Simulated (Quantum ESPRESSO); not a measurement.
# CrO2: parallel and opposed starts

A self-consistent run ends on one state, which hangs on the start. Several orders of CrO2 are started in Quantum ESPRESSO and their energies compared.

Calculated with Quantum ESPRESSO 7.5; PBE with U = 2.1 eV on Cr d (ortho-atomic projectors); plane waves with GBRV 1.5 PBE potentials, no spin-orbit coupling.

## 1. The starting structure

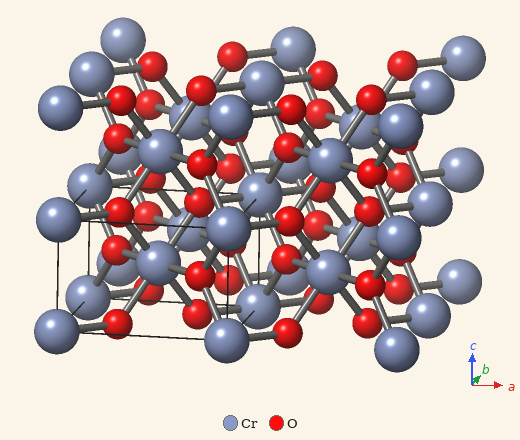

Start, viewed slightly off an axis; chromium light blue, oxygen red. 2×2×2 cells are drawn. Some periodic images of atoms are drawn too.

The cell comes from the Crystallography Open Database.

## 2. Run 1 (ferro ++)

The signs are those of the starting moments on the seeded atoms, the atoms that are given a moment.

pw.in

```
&CONTROL
  calculation = 'scf'
  prefix = 'pwscf'
  outdir = './tmp'
  pseudo_dir = './pseudo'
  disk_io = 'nowf'
/
&SYSTEM
  ibrav = 0
  celldm(1) = 8
  nat = 6
  ntyp = 2
  ecutwfc = 40
  ecutrho = 280
  nbnd = 39
  occupations = 'smearing'
  smearing = 'fd'
  degauss = 0.00999582
  nspin = 2
  starting_magnetization(1) = 0.2143
  starting_magnetization(2) = 0
/
&ELECTRONS
  conv_thr = 1.2d-08
  electron_maxstep = 150
  mixing_beta = 0.3
/
ATOMIC_SPECIES
Cr     51.9961 cr_pbe_v1.5.uspp.F.UPF
O      15.9990 o_pbe_v1.2.uspp.F.UPF
CELL_PARAMETERS alat
   1.0443098996213    0.0000000000000    0.0000000000000
   0.0000000000000    1.0443098996213    0.0000000000000
   0.0000000000000    0.0000000000000    0.6890413881917
ATOMIC_POSITIONS crystal
Cr      0.0000000000    0.0000000000    0.0000000000
Cr      0.5000000000    0.5000000000    0.5000000000
O       0.3010000000    0.3010000000    0.0000000000
O       0.1990000000    0.8010000000    0.5000000000
O       0.6990000000    0.6990000000    0.0000000000
O       0.8010000000    0.1990000000    0.5000000000
K_POINTS automatic
8 8 8 0 0 0
HUBBARD {ortho-atomic}
U Cr-3d 2.1000
```

On the command line:

```bash
OMP_NUM_THREADS=1 mpirun -n 2 pw.x -nk 2 -in pw.in > pw.out
```

Output:

```text
Program PWSCF v.7.5 starts

     Message from routine setup:
     using ibrav=0 with symmetry is DISCOURAGED, use correct ibrav instead

     K-points division:     npool     =       2
     Subspace diagonalization in iterative solution of the eigenvalue problem:

     G-vector sticks info
     --------------------
     sticks:   dense  smooth     PW     G-vecs:    dense   smooth      PW
     Sum        1565     885    285                30497    13155    2353

     Using Slab Decomposition

     bravais-lattice index     =            0
     lattice parameter (alat)  =       8.0000  a.u.
     unit-cell volume          =     384.7460 (a.u.)^3
     number of atoms/cell      =            6
     number of atomic types    =            2
     number of electrons       =        52.00
     number of Kohn-Sham states=           39
     kinetic-energy cutoff     =      40.0000  Ry
     charge density cutoff     =     280.0000  Ry
     scf convergence threshold =      1.2E-08
     mixing beta               =       0.3000
     number of iterations used =            8  plain     mixing
     Exchange-correlation= SLA  PW   PBE  PBE
                           (   1   4   3   4   0   0   0)
     Hubbard projectors: ortho-atomic
     Hubbard parameters of DFT+U (Dudarev formulation) in eV:
     U(Cr-3d) =  2.1000

     Internal variables: lda_plus_u =T, lda_plus_u_kind = 0

     Internal variables: orbital_resolved =F, hub_pot_fix =F, apply_U = F

     celldm(1)=   8.000000  celldm(2)=   0.000000  celldm(3)=   0.000000
     celldm(4)=   0.000000  celldm(5)=   0.000000  celldm(6)=   0.000000

     crystal axes: (cart. coord. in units of alat)
               a(1) = (   1.044310   0.000000   0.000000 )
               a(2) = (   0.000000   1.044310   0.000000 )
               a(3) = (   0.000000   0.000000   0.689041 )

     reciprocal axes: (cart. coord. in units 2 pi/alat)
               b(1) = (  0.957570  0.000000  0.000000 )
               b(2) = (  0.000000  0.957570  0.000000 )
               b(3) = (  0.000000  0.000000  1.451292 )

     PseudoPot. # 1 for Cr read from file:
     cr_pbe_v1.5.uspp.F.UPF
     Pseudo is Ultrasoft + core correction, Zval = 14.0
     Generated by new atomic code, or converted to UPF format
     Using radial grid of  857 points,  6 beta functions with:
                l(1) =   0
                l(2) =   0
                l(3) =   1
                l(4) =   1
                l(5) =   2
                l(6) =   2
     Q(r) pseudized with  8 coefficients,  rinner =    0.950   0.950   0.950
                                                       0.950   0.950

     PseudoPot. # 2 for O  read from file:
     o_pbe_v1.2.uspp.F.UPF
     Pseudo is Ultrasoft + core correction, Zval =  6.0
     Generated by new atomic code, or converted to UPF format
     Using radial grid of  737 points,  5 beta functions with:
                l(1) =   0
                l(2) =   0
                l(3) =   1
                l(4) =   1
                l(5) =   2
     Q(r) pseudized with  8 coefficients,  rinner =    0.900   0.900   0.900
                                                       0.900   0.900

     atomic species   valence    mass     pseudopotential
     Cr               14.00    51.99610     Cr( 1.00)
     O                 6.00    15.99900     O ( 1.00)

     Starting magnetic structure
     atomic species   magnetization
     Cr              0.214
     O               0.000

     16 Sym. Ops., with inversion, found ( 8 have fractional translation)

   Cartesian axes

     site n.     atom                  positions (alat units)
         1        Cr     tau(   1) = (   0.0000000   0.0000000   0.0000000  )
         2        Cr     tau(   2) = (   0.5221549   0.5221549   0.3445207  )
         3        O      tau(   3) = (   0.3143373   0.3143373   0.0000000  )
         4        O      tau(   4) = (   0.2078177   0.8364922   0.3445207  )
         5        O      tau(   5) = (   0.7299726   0.7299726   0.0000000  )
         6        O      tau(   6) = (   0.8364922   0.2078177   0.3445207  )

     number of k points=    75  Fermi-Dirac smearing, width (Ry)=  0.0100
                       cart. coord. in units 2pi/alat
        k(    1) = (   0.0000000   0.0000000   0.0000000), wk =   0.0019531
        k(    2) = (   0.0000000   0.0000000   0.1814115), wk =   0.0039062
        k(    3) = (   0.0000000   0.0000000   0.3628229), wk =   0.0039062
        k(    4) = (   0.0000000   0.0000000   0.5442344), wk =   0.0039062
        k(    5) = (   0.0000000   0.0000000  -0.7256458), wk =   0.0019531
        [... 70 further k-points ...]

     Dense  grid:    30497 G-vectors     FFT dimensions: (  48,  48,  30)

     Smooth grid:    13155 G-vectors     FFT dimensions: (  36,  36,  24)

     Check: negative core charge=   -0.000008
     Generating pointlists ...
     new r_m :   0.1834 (alat units)  1.4670 (a.u.) for type    1
     new r_m :   0.1834 (alat units)  1.4670 (a.u.) for type    2

     Initial potential from superposition of free atoms

     starting charge      50.0000, renormalised to      52.0000

     negative rho (up, down):  2.247E-03 1.448E-03

     STARTING HUBBARD OCCUPATIONS:

     =================== HUBBARD OCCUPATIONS ===================
     ------------------------ ATOM    1 ------------------------
     Tr[ns(  1)] (up, down, total) =   3.40000  0.00000  3.40000
     Atomic magnetic moment for atom   1 =   3.40000
     [... lines left out ...]
     ------------------------ ATOM    2 ------------------------
     Tr[ns(  2)] (up, down, total) =   3.40000  0.00000  3.40000
     Atomic magnetic moment for atom   2 =   3.40000
     [... lines left out ...]
     Number of occupied Hubbard levels =    6.8000

     Atomic wfc used for Hubbard projectors are orthogonalized

     Starting wfcs are   36 randomized atomic wfcs +    3 random wfcs

     Self-consistent Calculation

     iteration #  1     ecut=    40.00 Ry     beta= 0.30
     Davidson diagonalization with overlap
     ethr =  1.00E-02,  avg # of iterations =  6.0

     =================== HUBBARD OCCUPATIONS ===================
     ------------------------ ATOM    1 ------------------------
     Tr[ns(  1)] (up, down, total) =   2.50496  0.41599  2.92095
     Atomic magnetic moment for atom   1 =   2.08897
     [... lines left out ...]
     ------------------------ ATOM    2 ------------------------
     Tr[ns(  2)] (up, down, total) =   2.50496  0.41599  2.92095
     Atomic magnetic moment for atom   2 =   2.08897
     [... lines left out ...]
     Number of occupied Hubbard levels =    5.8419

     negative rho (up, down):  2.007E-03 2.335E-03

     total energy              =    -479.36811432 Ry
     estimated scf accuracy    <       3.52710870 Ry

     total magnetization       =     4.00 Bohr mag/cell
     absolute magnetization    =     4.41 Bohr mag/cell

     iteration #  2     ecut=    40.00 Ry     beta= 0.30
     Davidson diagonalization with overlap
     ethr =  6.78E-03,  avg # of iterations =  1.6

     negative rho (up, down):  1.436E-03 2.598E-03

     total energy              =    -479.99165405 Ry
     estimated scf accuracy    <       0.99510668 Ry

     total magnetization       =     4.15 Bohr mag/cell
     absolute magnetization    =     5.66 Bohr mag/cell

     iteration #  3     ecut=    40.00 Ry     beta= 0.30
     Davidson diagonalization with overlap
     ethr =  1.91E-03,  avg # of iterations =  1.0

     negative rho (up, down):  5.796E-04 4.069E-03

     total energy              =    -480.14271648 Ry
     estimated scf accuracy    <       0.15832928 Ry

     total magnetization       =     4.00 Bohr mag/cell
     absolute magnetization    =     5.08 Bohr mag/cell

     [... further iterations left out ...]

     iteration # 10     ecut=    40.00 Ry     beta= 0.30
     Davidson diagonalization with overlap
     ethr =  1.62E-08,  avg # of iterations =  1.5

     negative rho (up, down):  0.000E+00 6.114E-03

     total energy              =    -480.20123874 Ry
     estimated scf accuracy    <       0.00000034 Ry

     total magnetization       =     4.00 Bohr mag/cell
     absolute magnetization    =     5.47 Bohr mag/cell

     iteration # 11     ecut=    40.00 Ry     beta= 0.30
     Davidson diagonalization with overlap
     ethr =  6.61E-10,  avg # of iterations =  2.0

     negative rho (up, down):  0.000E+00 6.115E-03

     total energy              =    -480.20123924 Ry
     estimated scf accuracy    <       0.00000007 Ry

     total magnetization       =     4.00 Bohr mag/cell
     absolute magnetization    =     5.47 Bohr mag/cell

     iteration # 12     ecut=    40.00 Ry     beta= 0.30
     Davidson diagonalization with overlap
     ethr =  1.27E-10,  avg # of iterations =  1.1

     negative rho (up, down):  0.000E+00 6.116E-03

     total energy              =    -480.20123946 Ry
     estimated scf accuracy    <       0.00000002 Ry

     total magnetization       =     4.00 Bohr mag/cell
     absolute magnetization    =     5.47 Bohr mag/cell

     iteration # 13     ecut=    40.00 Ry     beta= 0.30
     Davidson diagonalization with overlap
     ethr =  2.95E-11,  avg # of iterations =  2.0

     negative rho (up, down):  0.000E+00 6.116E-03

     Magnetic moment per site  (integrated on atomic sphere of radius R)
     atom   1 (R=0.183)  charge= 10.5337  magn=  1.9001
     atom   2 (R=0.183)  charge= 10.5337  magn=  1.9001
     atom   3 (R=0.183)  charge=  5.2330  magn= -0.1622
     atom   4 (R=0.183)  charge=  5.2330  magn= -0.1622
     atom   5 (R=0.183)  charge=  5.2330  magn= -0.1622
     atom   6 (R=0.183)  charge=  5.2330  magn= -0.1622

     End of self-consistent calculation

     =================== HUBBARD OCCUPATIONS ===================
     ------------------------ ATOM    1 ------------------------
     Tr[ns(  1)] (up, down, total) =   3.21958  0.84129  4.06086
     Atomic magnetic moment for atom   1 =   2.37829
     [... lines left out ...]
     ------------------------ ATOM    2 ------------------------
     Tr[ns(  2)] (up, down, total) =   3.21958  0.84129  4.06086
     Atomic magnetic moment for atom   2 =   2.37829
     [... lines left out ...]
     Number of occupied Hubbard levels =    8.1217

     Number of k-points >= 100: set verbosity='high' to print the bands.

     the Fermi energy is    10.5111 ev

!    total energy              =    -480.20123967 Ry
     estimated scf accuracy    <          2.0E-09 Ry
     smearing contrib. (-TS)   =      -0.00564664 Ry
     internal energy E=F+TS    =    -480.19559304 Ry

     The total energy is F=E-TS. E is the sum of the following terms:
     one-electron contribution =    -202.54214835 Ry
     hartree contribution      =     127.80334367 Ry
     xc contribution           =     -74.05590075 Ry
     ewald contribution        =    -331.63635336 Ry
     Hubbard energy            =       0.23546576 Ry

     total magnetization       =     4.00 Bohr mag/cell
     absolute magnetization    =     5.47 Bohr mag/cell

     convergence has been achieved in  13 iterations

=------------------------------------------------------------------------------=
   JOB DONE.
=------------------------------------------------------------------------------=
```

It took 85 s on 2 MPI ranks of Arm Neoverse V2, shared host; peak memory 0.37 GiB.

Spin moment in the atom's sphere by atom:

```csv
atom,spin moment in the atom's sphere (μB)
Cr1,1.90
Cr2,1.90
O3,-0.16
O4,-0.16
O5,-0.16
O6,-0.16
```

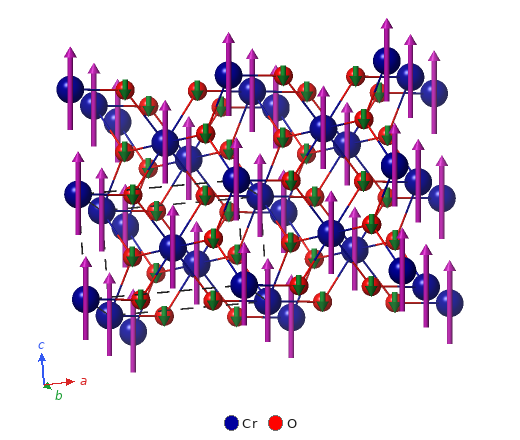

Spin moment in the atom's sphere as arrows, the longest 1.90 μB. Up and down stand for the sign. Arrows give size and sign along the axis of quantisation, drawn up and down the page. Each arrow also spans its atom, so small moments look longer than they are. The two directions have two colours. 2×2×2 cells are drawn. Some periodic images of atoms are drawn too.

This step gave:

```
smearing term TS       : 0.07683 eV
magnetization          : 4 μB
absolute magnetization : 5.468 μB
final state            : ferromagnetic
```

(Part 1 of 2 ends here.)

[Logs and program files are shortened in this print: banners, set-up blocks, solver, clock and traceback lines can be left out without a mark of their own.]

[Logs are printed without paths, hosts, clocks, repeated set-up lines and the standing remarks that a program may print on its own settings, such as how far it seeks lower states.]

[Hosts, paths, dates, database ids (printed as entryN), source tags and the programs' standing remarks are cut or masked in the printed files.]

[Where a cell is said to come from a database of computed structures, the database is the Materials Project.]
